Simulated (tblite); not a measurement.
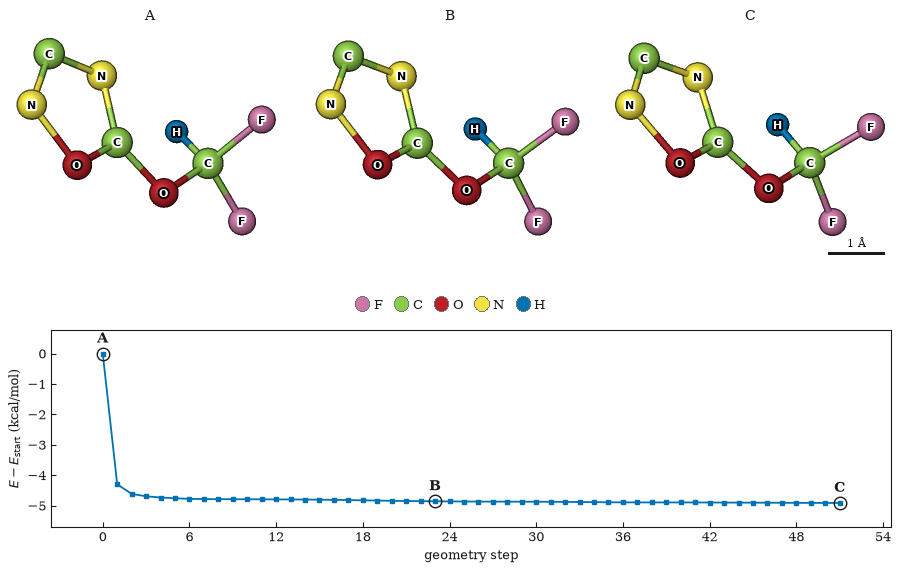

Frames of a relaxation of C3HF2N2O2 (multiplicity 2), marked on the history of the run. The picture is a ball-and-stick view, seen from a free direction.

Computed with GFN2-xTB geometry optimisation, gas phase in tblite 0.8.0. 

> What happens along the run?

The atom that moves furthest after the best rigid fit is an F atom (0.23 Å). Largest moves by element: F 0.23 Å, H 0.19 Å, C 0.14 Å, O 0.14 Å, N 0.08 Å. Near-neighbour distances that change, for instance: C–N 1.341 → 1.278 Å, C–N 1.379 → 1.341 Å, C–O 1.363 → 1.329 Å, C–O 1.413 → 1.384 Å. Among the angles between lasting bonds that change: C–O–C 112.3° → 116.1°, O–C–O 115.6° → 118.1°. After 51 geometry steps the energy has fallen by 4.91 kcal/mol. From step 0 to 23: F and H atoms move most (0.10 Å), energy −4.85 kcal/mol. From step 23 to 51: an F atom moves most (0.14 Å), energy −0.05 kcal/mol.

```
step  E − E(0), kcal/mol
   0                0.00
   1               -4.29
   2               -4.61
   3               -4.69
   4               -4.73
   5               -4.75
   6               -4.77
   7               -4.78
   8               -4.78
   9               -4.78
  10               -4.79
  12               -4.79
  14               -4.80
  16               -4.81
  19               -4.83
  21               -4.84
  23               -4.85
  25               -4.86
  27               -4.86
  29               -4.87
  32               -4.87
  34               -4.88
  36               -4.89
  38               -4.89
  40               -4.89
  42               -4.89
  45               -4.90
  47               -4.90
  49               -4.91
  51               -4.91
```

Run time: the GFN2-xTB geometry optimisation behind this (10 atoms in its input) took 0.15 s of wall time on one thread of AMD EPYC 9R45, with a peak memory of 0.18 GiB. The host was shared with other jobs.
